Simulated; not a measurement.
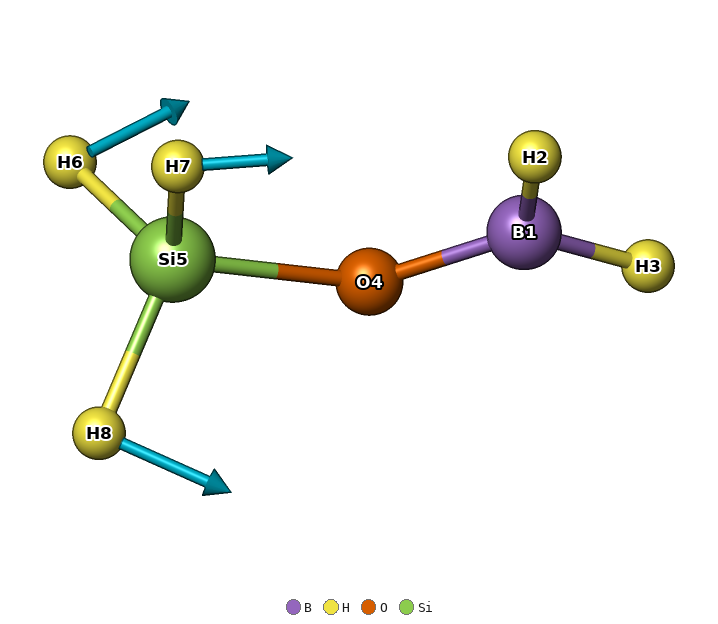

The arrows show one normal mode. Harmonic vibrations computed with RKS PBE0-D4/def2-TZVP at a stationary point of the same level.

Question: What kind of motion is it?

Answer: Mostly angle bending.

Question: Estimate its harmonic wavenumber.

Answer: 966 cm⁻¹; it is mode 9 of 18 counted from the lowest.

Cost: the PBE0-D4/def2-TZVP vibrational analysis behind this (8 atoms in its input) took 24 s of wall time on 4 threads of Intel Xeon Platinum 8488C. The host was shared, and the program was a development build.
